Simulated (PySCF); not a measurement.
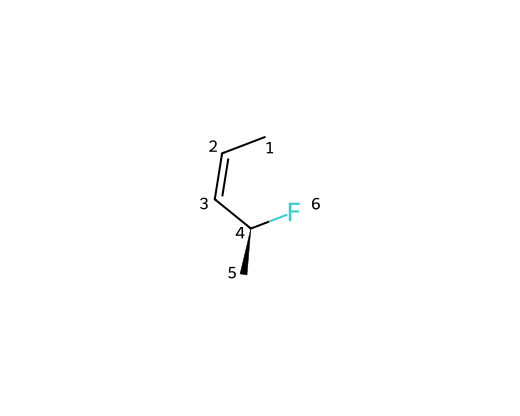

Skeletal drawing with numbered atoms; wedges and dashes mark any stereocentres. The configuration is that of a computed structure (PBE0-D3(BJ)/def2-SVP).

### What are the Cahn–Ingold–Prelog descriptors?

C4: S; C2=C3: Z.

### Write the isomeric SMILES.

C/C=C\[C@H](C)F

The PBE0-D3(BJ)/def2-SVP geometry optimisation behind this (15 atoms in its input) took 40 s on one thread of Arm Neoverse V1, with a peak memory of 0.49 GiB. The host was shared with other jobs.
